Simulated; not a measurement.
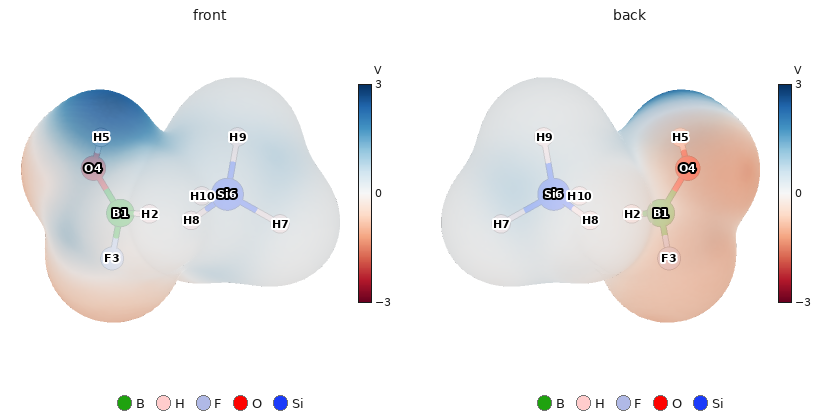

BFH$_{2}$O···SiH$_{4}$. The electrostatic potential painted on the density surface at 0.001 e/bohr³, seen from the front and from behind; red is negative and blue positive.

Not at a stationary point (largest force 0.6 eV/Å).

These are results of an electronic-structure code, RKS PBE0/6-31G*, not measurements.

| atom | x (Å) | y (Å) | z (Å) |
| --- | --- | --- | --- |
| B | 0.0643 | -0.4660 | -0.0678 |
| H | -0.0009 | -0.8174 | 1.0673 |
| F | 1.2528 | -0.2154 | -0.6002 |
| O | -1.0141 | -0.3347 | -0.8753 |
| H | -1.8339 | -0.5579 | -0.4177 |
| Si | 0.0467 | 2.4653 | 1.1067 |
| H | 0.8532 | 3.0443 | 2.2174 |
| H | 0.7623 | 2.6442 | -0.1820 |
| H | -1.2738 | 3.1499 | 1.0484 |
| H | -0.1554 | 1.0294 | 1.3614 |

Where is the surface potential most negative and most positive?

Answer. The most negative region (about −1.2 V) lies over O4, the most positive (about +2.5 V) over H5. O4 is a likely acceptor of a hydrogen bond.

The PBE0/6-31G* relaxation behind this (10 atoms in its input) took 29 s of wall time on one thread of Intel Xeon Platinum 8488C (Sapphire Rapids), with a peak memory of 0.16 GiB. The host was shared, so the time is rough. The program was a development build.
